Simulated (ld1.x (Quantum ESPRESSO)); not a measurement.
# Fr: pseudopotential generation

- system: francium (Fr, Z = 87), core [Rn], reference valence 7s1 7p0, valence charge 1.
- method: TM semilocal potential, PBE, scalar-relativistic, made with ld1.x (Quantum ESPRESSO) 7.5

## Results in brief

- outcome: generated
- cutoffs needed: 6 Ry or less and 6 Ry or less (the cutoffs, on a coarse ladder, from which the occupation-weighted sum of valence levels, in a spherical-Bessel basis at the reference potential, stays within 10 and 1 mRy of its value at 400 Ry); ghost states and empty shells don't enter this sum
- ghost test: no ghost state below the valence levels in the p, d, f, s channels (spherical-Bessel basis up to 400 Ry, 20 bohr box)
- configuration tests: 1 of 2 tests not solved
- largest excitation error among the tests solved: -4.6 meV (all-electron minus pseudo) for 7s0.5 7p0
- range over which the phases arctan(r u′/u) at the test radius agree within 0.05 rad (a looser test near the poles than one of phase shifts): s: up to about 0.8 Ry; p: between about -0.5 and 0.0 Ry; d: up to about 1.1 Ry; f: up to about 0.3 Ry
- hardware: 1 CPU thread, shared host
- wall time: 1.1 s

## The input
```
 &input
   title='Fr', zed=87., rel=1, dft='PBE', iswitch=3,
   config='[Rn] 5f-2 6d-2 7s1 7p0',
   nld=4, rlderiv=4.70, eminld=-2.0, emaxld=5.0, deld=0.02
 /
 &inputp
   pseudotype=1, tm=.true., lloc=0,
   nlcc=.true., new_core_ps=.true., rcore=2.80,
   file_pseudopw='Fr.pp', file_wfcaegen='ae.wfc', file_wfcncgen='nc.wfc'
 /
4
7P  2  1   0.00   0.00  3.55  3.55  0.0
6D  3  2  -2.00   0.20  3.80  3.80  0.0
5F  4  3  -2.00   0.05  4.35  4.35  0.0
7S  1  0   1.00   0.00  4.05  4.05  0.0
 &test
   configts(1)='7s1 7p0'
 /
```

## Input of the test run
```
 &input
   title='Fr', zed=87., rel=1, dft='PBE', iswitch=2,
   config='[Rn] 5f-2 6d-2 7s1 7p0'
 /
 &test
   file_pseudo='Fr.pp', nconf=3,
   configts(1)='7s1 7p0',
   configts(2)='7s0.5 7p0',
   configts(3)='7s0 7p1'
 /
```

Run as:
```bash
ld1.x < Fr.in > Fr.out
```

## Output
```
     Program LD1 v.7.5
     --------------------------- All-electron run ----------------------------

     Fr
     scalar relativistic calculation

     atomic number is 87.00
     dft =PBE   lsd =0 sic =0 latt =0  beta=0.20 tr2=1.0E-14
     Exchange-correlation= PBE
                           (   1   4   3   4   0   0   0)
     mesh =1287 r(mesh) = 100.39294 a.u. xmin = -7.00 dx = 0.01250
     1 Ry =  13.60569312 eV, c = 137.03599908

     n l     nl                  e(Ry)          e(Ha)          e(eV)
     1 0     1S 1( 2.00)     -7454.2557     -3727.1278   -101420.3152
     2 0     2S 1( 2.00)     -1363.6448      -681.8224    -18553.3321
     2 1     2P 1( 6.00)     -1152.1225      -576.0612    -15675.4247
     3 0     3S 1( 2.00)      -336.3703      -168.1851     -4576.5508
     3 1     3P 1( 6.00)      -276.7859      -138.3930     -3765.8646
     4 0     4S 1( 2.00)       -81.3830       -40.6915     -1107.2723
     4 1     4P 1( 6.00)       -61.8903       -30.9452      -842.0611
     3 2     3D 1(10.00)      -220.7715      -110.3858     -3003.7498
     5 0     5S 1( 2.00)       -16.3009        -8.1504      -221.7846
     5 1     5P 1( 6.00)       -10.5502        -5.2751      -143.5433
     4 2     4D 1(10.00)       -40.8189       -20.4095      -555.3701
     6 0     6S 1( 2.00)        -2.0914        -1.0457       -28.4553
     5 2     5D 1(10.00)        -4.2350        -2.1175       -57.6198
     4 3     4F 1(14.00)       -17.9464        -8.9732      -244.1736
     6 1     6P 1( 6.00)        -0.8972        -0.4486       -12.2075
     7 0     7S 1( 1.00)        -0.1594        -0.0797        -2.1693
     7 1     7P 1( 0.00)        -0.0445        -0.0223        -0.6055

     final scf error:  1.7E-15 reached in  26 iterations

     Etot =  -48517.208602 Ry,  -24258.604301 Ha, -660110.251428 eV

     Ekin =   55907.774861 Ry,   27953.887430 Ha,  760664.027947 eV
     Encl = -121919.753412 Ry,  -60959.876706 Ha,-1658802.750553 eV
     Eh   =   18350.519882 Ry,    9175.259941 Ha,  249671.542162 eV
     Exc  =    -855.749933 Ry,    -427.874967 Ha,  -11643.070984 eV

     normalization and overlap integrals

     s(1S/1S) =  1.000000  <r> =   0.0148  <r2> =    0.0003  r(max) =   0.0090
     s(2S/2S) =  1.000000  <r> =   0.0622  <r2> =    0.0046  r(max) =   0.0528
     s(2P/2P) =  1.000000  <r> =   0.0572  <r2> =    0.0040  r(max) =   0.0443
     s(3S/3S) =  1.000000  <r> =   0.1604  <r2> =    0.0295  r(max) =   0.1491
     s(3P/3P) =  1.000000  <r> =   0.1635  <r2> =    0.0310  r(max) =   0.1491
     s(4S/4S) =  1.000000  <r> =   0.3501  <r2> =    0.1382  r(max) =   0.3317
     s(4P/4P) =  1.000000  <r> =   0.3751  <r2> =    0.1597  r(max) =   0.3531
     s(3D/3D) =  1.000000  <r> =   0.1484  <r2> =    0.0258  r(max) =   0.1220
     s(5S/5S) =  1.000000  <r> =   0.7497  <r2> =    0.6284  r(max) =   0.7023
     s(5P/5P) =  1.000000  <r> =   0.8475  <r2> =    0.8070  r(max) =   0.7859
     s(4D/4D) =  1.000000  <r> =   0.3914  <r2> =    0.1764  r(max) =   0.3576
     s(6S/6S) =  1.000000  <r> =   1.7622  <r2> =    3.4830  r(max) =   1.5826
     s(5D/5D) =  1.000000  <r> =   1.0341  <r2> =    1.2213  r(max) =   0.9018
     s(4F/4F) =  1.000000  <r> =   0.3972  <r2> =    0.1863  r(max) =   0.3156
     s(6P/6P) =  1.000000  <r> =   2.2592  <r2> =    5.7989  r(max) =   1.9330
     s(7S/7S) =  1.000000  <r> =   5.5138  <r2> =   34.7146  r(max) =   4.5795
     s(7P/7P) =  1.000000  <r> =   8.5605  <r2> =   84.0923  r(max) =   7.0048

     ------------------------ End of All-electron run ------------------------

     --------------------- Generating NC pseudopotential ---------------------

      Generating local pot.: lloc=0, matching radius rcloc =   4.0500

      Computing core charge for nlcc:

       r > 2.81 : true rho core
      Core charge pseudized with two Bessel functions
      Integrated core pseudo-charge :  11.81

      Wfc   7P  rcut= 3.522  Using Troullier-Martins method

      Wfc   6D  rcut= 3.797  Using Troullier-Martins method

      Wfc   5F  rcut= 4.302  Using Troullier-Martins method

     ------------------- End of pseudopotential generation -------------------

     --------------------------- All-electron run ----------------------------

     Fr
     scalar relativistic calculation

     atomic number is 87.00
     dft =PBE   lsd =0 sic =0 latt =0  beta=0.20 tr2=1.0E-14
     Exchange-correlation= PBE
                           (   1   4   3   4   0   0   0)
     mesh =1287 r(mesh) = 100.39294 a.u. xmin = -7.00 dx = 0.01250
     1 Ry =  13.60569312 eV, c = 137.03599908

     n l     nl                  e(Ry)          e(Ha)          e(eV)
     1 0     1S 1( 2.00)     -7454.2557     -3727.1278   -101420.3152
     2 0     2S 1( 2.00)     -1363.6448      -681.8224    -18553.3321
     2 1     2P 1( 6.00)     -1152.1225      -576.0612    -15675.4247
     3 0     3S 1( 2.00)      -336.3703      -168.1851     -4576.5508
     3 1     3P 1( 6.00)      -276.7859      -138.3930     -3765.8646
     4 0     4S 1( 2.00)       -81.3830       -40.6915     -1107.2723
     4 1     4P 1( 6.00)       -61.8903       -30.9452      -842.0611
     3 2     3D 1(10.00)      -220.7715      -110.3858     -3003.7498
     5 0     5S 1( 2.00)       -16.3009        -8.1504      -221.7846
     5 1     5P 1( 6.00)       -10.5502        -5.2751      -143.5433
     4 2     4D 1(10.00)       -40.8189       -20.4095      -555.3701
     6 0     6S 1( 2.00)        -2.0914        -1.0457       -28.4553
     5 2     5D 1(10.00)        -4.2350        -2.1175       -57.6198
     4 3     4F 1(14.00)       -17.9464        -8.9732      -244.1736
     6 1     6P 1( 6.00)        -0.8972        -0.4486       -12.2075
     7 0     7S 1( 1.00)        -0.1594        -0.0797        -2.1693
     7 1     7P 1( 0.00)        -0.0445        -0.0223        -0.6055

     final scf error:  1.7E-15 reached in  26 iterations

     Etot =  -48517.208602 Ry,  -24258.604301 Ha, -660110.251428 eV

     Ekin =   55907.774861 Ry,   27953.887430 Ha,  760664.027947 eV
     Encl = -121919.753412 Ry,  -60959.876706 Ha,-1658802.750553 eV
     Eh   =   18350.519882 Ry,    9175.259941 Ha,  249671.542162 eV
     Exc  =    -855.749933 Ry,    -427.874967 Ha,  -11643.070984 eV

     normalization and overlap integrals

     s(1S/1S) =  1.000000  <r> =   0.0148  <r2> =    0.0003  r(max) =   0.0090
     s(2S/2S) =  1.000000  <r> =   0.0622  <r2> =    0.0046  r(max) =   0.0528
     s(2P/2P) =  1.000000  <r> =   0.0572  <r2> =    0.0040  r(max) =   0.0443
     s(3S/3S) =  1.000000  <r> =   0.1604  <r2> =    0.0295  r(max) =   0.1491
     s(3P/3P) =  1.000000  <r> =   0.1635  <r2> =    0.0310  r(max) =   0.1491
     s(4S/4S) =  1.000000  <r> =   0.3501  <r2> =    0.1382  r(max) =   0.3317
     s(4P/4P) =  1.000000  <r> =   0.3751  <r2> =    0.1597  r(max) =   0.3531
     s(3D/3D) =  1.000000  <r> =   0.1484  <r2> =    0.0258  r(max) =   0.1220
     s(5S/5S) =  1.000000  <r> =   0.7497  <r2> =    0.6284  r(max) =   0.7023
     s(5P/5P) =  1.000000  <r> =   0.8475  <r2> =    0.8070  r(max) =   0.7859
     s(4D/4D) =  1.000000  <r> =   0.3914  <r2> =    0.1764  r(max) =   0.3576
     s(6S/6S) =  1.000000  <r> =   1.7622  <r2> =    3.4830  r(max) =   1.5826
     s(5D/5D) =  1.000000  <r> =   1.0341  <r2> =    1.2213  r(max) =   0.9018
     s(4F/4F) =  1.000000  <r> =   0.3972  <r2> =    0.1863  r(max) =   0.3156
     s(6P/6P) =  1.000000  <r> =   2.2592  <r2> =    5.7989  r(max) =   1.9330
     s(7S/7S) =  1.000000  <r> =   5.5138  <r2> =   34.7146  r(max) =   4.5795
     s(7P/7P) =  1.000000  <r> =   8.5605  <r2> =   84.0923  r(max) =   7.0048

     ------------------------ End of All-electron run ------------------------

     Computing logarithmic derivative in   4.72497
     Computing logarithmic derivative in   4.72497
     Computing the partial wave expansion
       no projector for channel:   0
     R is outside the sphere for l=    1 j= 0.00
     R is outside the sphere for l=    2 j= 0.00
     R is outside the sphere for l=    3 j= 0.00

     ---------------------- Testing the pseudopotential ----------------------

     Fr
     scalar relativistic calculation

     atomic number is 87.00   valence charge is  1.00
     dft =PBE   lsd =0 sic =0 latt =0  beta=0.20 tr2=1.0E-14
     mesh =1287 r(mesh) = 100.39294 xmin = -7.00 dx = 0.01250

     n l     nl             e AE (Ry)        e PS (Ry)    De AE-PS (Ry)
     1 0     7S   1( 1.00)       -0.15944       -0.15944        0.00000
     2 1     7P   1( 0.00)       -0.04450       -0.04467        0.00016

     eps = 2.3E-15  iter =  7

     Etot =  -48517.208602 Ry,  -24258.604301 Ha, -660110.251428 eV
     Etotps =   -10.757192 Ry,      -5.378596 Ha,    -146.359051 eV

     Ekin =       0.090929 Ry,       0.045464 Ha,       1.237149 eV
     Encl =      -0.310490 Ry,      -0.155245 Ha,      -4.224438 eV
     Ehrt =       0.163473 Ry,       0.081736 Ha,       2.224157 eV
     Ecxc =     -10.701103 Ry,      -5.350551 Ha,    -145.595919 eV
     (Ecc =     -10.458295 Ry,      -5.229148 Ha,    -142.292357 eV)

     ---------------------- End of pseudopotential test ----------------------
```

## Output of the test run (extracts)
```
     ---------------------- Testing the pseudopotential ----------------------

     Fr
     scalar relativistic calculation

     atomic number is 87.00   valence charge is  1.00
     dft =PBE   lsd =0 sic =0 latt =0  beta=0.20 tr2=1.0E-14
     mesh =1287 r(mesh) = 100.39294 xmin = -7.00 dx = 0.01250

     n l     nl             e AE (Ry)        e PS (Ry)    De AE-PS (Ry)
     1 0     7S   1( 1.00)       -0.15944       -0.15944        0.00000
     2 1     7P   1( 0.00)       -0.04450       -0.04467        0.00016

     eps = 2.3E-15  iter =  7

     Etot =  -48517.208602 Ry,  -24258.604301 Ha, -660110.251428 eV
     Etotps =   -10.757192 Ry,      -5.378596 Ha,    -146.359051 eV

     Ekin =       0.090929 Ry,       0.045464 Ha,       1.237149 eV
     Encl =      -0.310490 Ry,      -0.155245 Ha,      -4.224438 eV
     Ehrt =       0.163473 Ry,       0.081736 Ha,       2.224157 eV
     Ecxc =     -10.701103 Ry,      -5.350551 Ha,    -145.595919 eV
     (Ecc =     -10.458295 Ry,      -5.229148 Ha,    -142.292357 eV)

     ---------------------- End of pseudopotential test ----------------------

     ---------------------- Testing the pseudopotential ----------------------

     Fr
     scalar relativistic calculation

     atomic number is 87.00   valence charge is  1.00
     dft =PBE   lsd =0 sic =0 latt =0  beta=0.20 tr2=1.0E-14
     mesh =1287 r(mesh) = 100.39294 xmin = -7.00 dx = 0.01250

     n l     nl             e AE (Ry)        e PS (Ry)    De AE-PS (Ry)
     1 0     7S   1( 0.50)       -0.29443       -0.29614        0.00170
     2 1     7P   1( 0.00)       -0.14746       -0.19169        0.04424  !

     eps = 1.8E-16  iter =  4

     Etot =  -48517.095869 Ry,  -24258.547934 Ha, -660108.717608 eV
     Etotps =   -10.644124 Ry,      -5.322062 Ha,    -144.820678 eV
     dEtot_ae =       0.112734 Ry
     dEtot_ps =       0.113068 Ry,   Delta E=      -0.000335 Ry

     Ekin =       0.055281 Ry,       0.027640 Ha,       0.752133 eV
     Encl =      -0.154504 Ry,      -0.077252 Ha,      -2.102129 eV
     Ehrt =       0.044416 Ry,       0.022208 Ha,       0.604315 eV
     Ecxc =     -10.589317 Ry,      -5.294658 Ha,    -144.074997 eV
     (Ecc =     -10.458295 Ry,      -5.229148 Ha,    -142.292357 eV)

     ---------------------- End of pseudopotential test ----------------------

     ---------------------- Testing the pseudopotential ----------------------

     Fr
     scalar relativistic calculation

     atomic number is 87.00   valence charge is  1.00
     dft =PBE   lsd =0 sic =0 latt =0  beta=0.20 tr2=1.0E-14
     mesh =1287 r(mesh) = 100.39294 xmin = -7.00 dx = 0.01250

     n l     nl             e AE (Ry)        e PS (Ry)    De AE-PS (Ry)
     1 0     7S   1( 0.00)       -0.21564       -0.06469       -0.15095  !
     2 1     7P   1( 1.00)       -0.09354       -0.00000       -0.09354  !

     eps = 2.6E-15  iter = 42

     Etot =  -48517.090508 Ry,  -24258.545254 Ha, -660108.644679 eV
     Etotps =   -11.016074 Ry,      -5.508037 Ha,    -149.881327 eV
     dEtot_ae =       0.118094 Ry
     dEtot_ps =      -0.258883 Ry,   Delta E=       0.376976 Ry

     Ekin =       0.045808 Ry,       0.022904 Ha,       0.623248 eV
     Encl =       1.680597 Ry,       0.840298 Ha,      22.865682 eV
     Ehrt =       0.588191 Ry,       0.294095 Ha,       8.002743 eV
     Ecxc =     -11.765507 Ry,      -5.882753 Ha,    -160.077877 eV
     (Ecc =     -10.458295 Ry,      -5.229148 Ha,    -142.292357 eV)
     Epseu=      -1.565163 Ry,      -0.782581 Ha,     -21.295124 eV

     ---------------------- End of pseudopotential test ----------------------
```

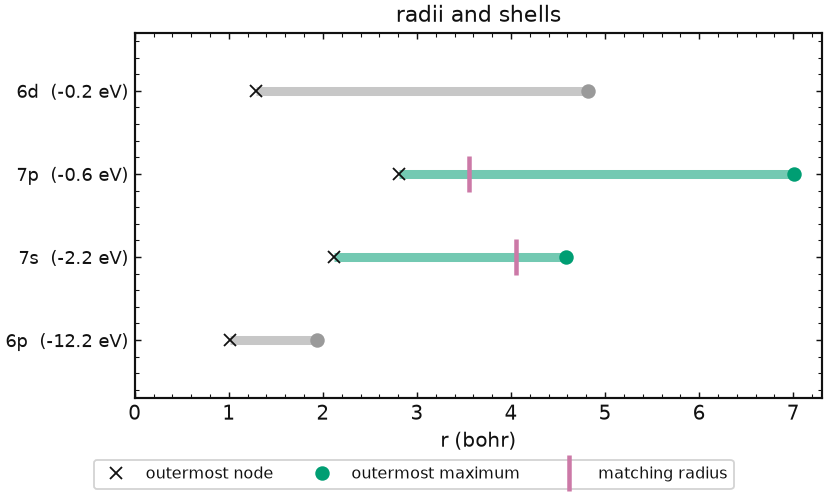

*Outer shells of the all-electron reference atom: each bar runs from the outermost node (or the nucleus) to the outermost maximum of u(r); the tick is the radius chosen for the pseudo-wave. Shells without a tick have no pseudo-wave of their own. Levels, nodes and maxima are from ld1.x, scalar-relativistic.*

- Radii against the shells: 7s: 4.05 bohr, between node and maximum; 7p: 3.55 bohr, between node and maximum.

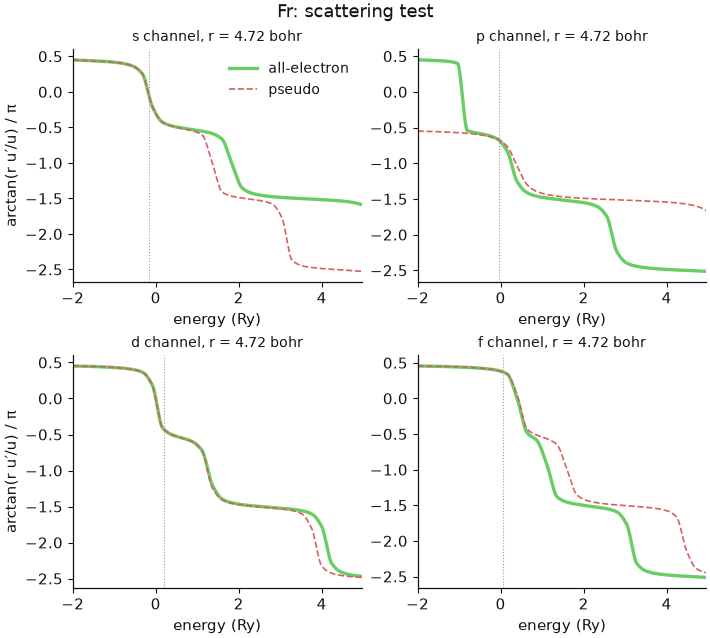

*Unwrapped phase arctan(r u′/u) in units of π against energy, all-electron (solid) and pseudo (dashed); the pseudo phase is matched to the all-electron one at the reference energy. Here u = r R(r). A near-vertical step is a level narrower than the spacing of the points behind the curves. The dotted line marks the reference energy of the channel.*

- Range over which the phases agree within 0.05 rad: s: up to about 0.8 Ry; p: between about -0.5 and 0.0 Ry; d: up to about 1.1 Ry; f: up to about 0.3 Ry.
- Ghost states: Going away from the reference energies, the phases part by more than π/2 in: s at about 1.4 Ry (above its reference energy, pseudo phase lower); p at about 2.7 Ry (above its reference energy, pseudo phase higher); p at about -0.9 Ry (below its reference energy, pseudo phase lower, at the 6p core level, which only the all-electron atom has); d at about 3.9 Ry (above its reference energy, pseudo phase lower); f at about 1.2 Ry (above its reference energy, pseudo phase higher). Such a step is either a state that only one of the two atoms has or an ordinary level shifted in energy. The separate test gives: no ghost state below the valence levels in the p, d, f, s channels.

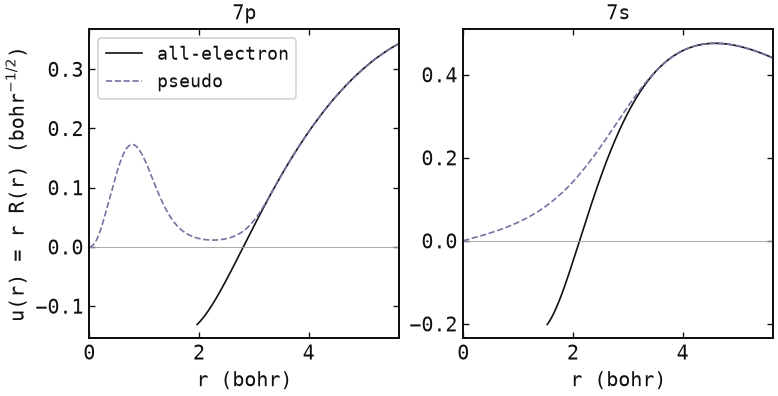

*Partial waves u(r) = r R(r), all-electron (solid) and pseudo (dashed). The innermost oscillations of some all-electron curves aren't drawn. Reference configuration 7s1 7p0.*

- Matching radii: 7p at 3.55 bohr; 7s at 4.05 bohr. The curves merge smoothly, so the plot gives these only roughly.
- Nodes of the pseudo-waves: 7p has no node; 7s has no node.
